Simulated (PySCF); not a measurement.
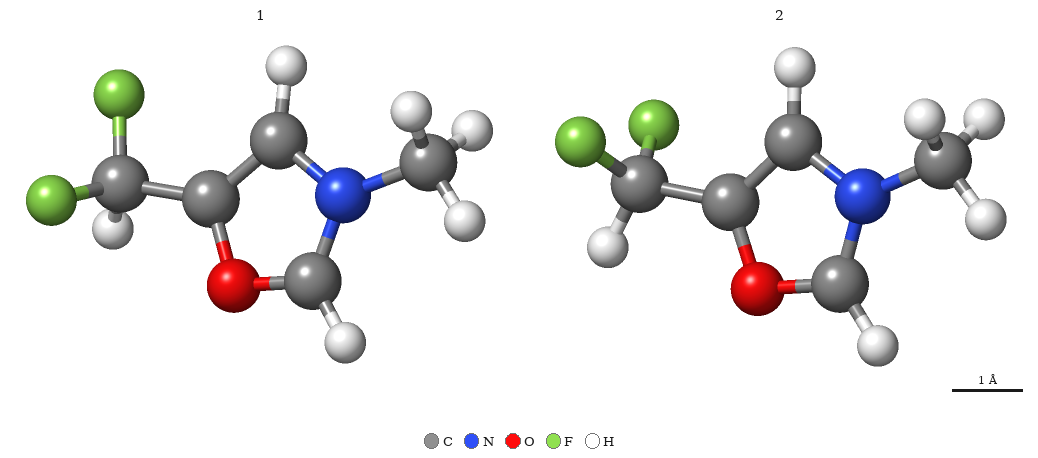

Two geometries of C$_{5}$H$_{6}$F$_{2}$NO (charge +1), drawn at one scale. One is the start of a relaxation, the other its converged end. Style: ball-and-stick. Shown at a tilt.

These are results of PBE0-D3(BJ)/def2-SVP geometry optimisation, gas phase in PySCF, not measurements. 

**Which one is relaxed?**

Structure 1 is the relaxed one. The start comes from GFN2-xTB. Its atoms were then displaced at random by about 0.01 Å. After 17 geometry steps the energy has fallen by 0.230 eV. The largest move after the best rigid fit is that of an F atom, 0.86 Å. Largest moves by element: F 0.86 Å, H 0.70 Å, C 0.21 Å, O 0.20 Å, N 0.02 Å. Among the contacts that change: C–O 1.353 → 1.303 Å, C–N 1.422 → 1.460 Å, C–O 1.332 → 1.359 Å, C–H 1.074 → 1.098 Å. Among the angles between lasting bonds that change: F–C–F 106.9° → 110.0°, N–C–H 112.2° → 109.2°, H–C–H 106.9° → 109.6°. Among other motions, torsion angles change about C–C by about 50°. Cost: 3.3 min on 1 thread of Arm Neoverse V1, on a shared host.
